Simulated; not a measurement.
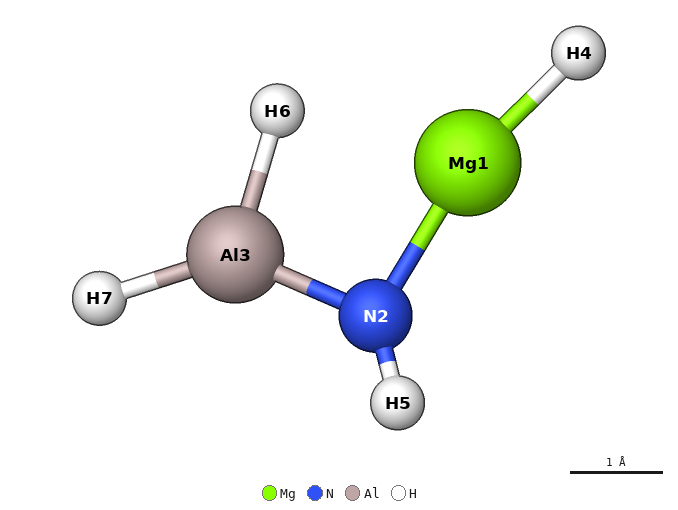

The view is orthographic, and the bar gives the scale. The computed structure is the end point of a PBE0-D4/def2-TZVP optimisation. No frequency run is at hand to confirm it as a minimum.

Give an XYZ file in the frame of the picture: x to the right, y up, z towards the viewer, origin at the mean of the atomic positions.

```xyz
7
AlH4MgN
Mg   1.31   0.72   0.19
N    0.31  -0.95   0.25
Al  -1.22  -0.29  -0.24
H    2.52   1.91   0.26
H    0.55  -1.90   0.49
H   -0.76   1.28  -0.42
H   -2.70  -0.76  -0.52
```

Time and hardware: the PBE0-D4/def2-TZVP relaxation behind this (7 atoms in its input) took 23 s on 2 threads of Arm Neoverse V1. The host was shared, so the time is rough. The program was a development build.
